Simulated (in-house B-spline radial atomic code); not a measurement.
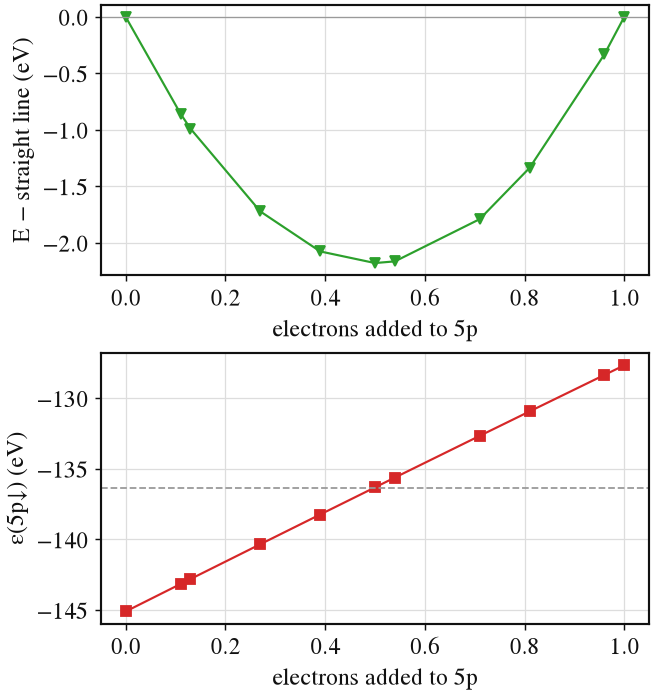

Method: scalar-relativistic (spin-free one-electron X2C) TPSSh, spin-polarised, spherical fractional occupations, Fermi nucleus, basis-set limit; computed with an in-house B-spline radial code. The occupation of the 5p shell is varied from Au⁶⁺ ([Kr] 4d10 4f14 5s2 5p5 5d6 (high spin)) to Au⁵⁺ ([Xe] 4f14 5d6 (high spin)), with spherical fractional occupations. The plot shows the total energy less the straight line between the end points, and the eigenvalue of 5p↓ (the dashed line is minus the energy to take the whole electron out).

Describe the curve.

Answer. The curve is convex (below the straight line), with the largest deviation among the points computed, −2.18 eV, at 0.5. The end points differ by 136.3 eV, the energy to take the electron out. The eigenvalue, which is the slope of the energy (Janak's theorem), moves from −145.1 eV at 0 to −127.7 eV at 1; for a straight line it would stay constant, and a parabola would sag by an eighth of this change, scaled to a whole electron, 2.18 eV. Convexity is the mark of the delocalisation error, which puts fractional charges too low; for p, d and f shells the spherical spreading of the fraction adds to it. The shell lies under occupied ones, so the straight line is a guide here rather than an exact condition. Exact exchange at spherical fractional occupations leaves self-interaction in partly filled shells, which adds to the curvature.

Time and hardware: 11 timed runs behind this took 0.32 to 0.34 s of wall time each (median 0.32 s), on one thread (processor not recorded).
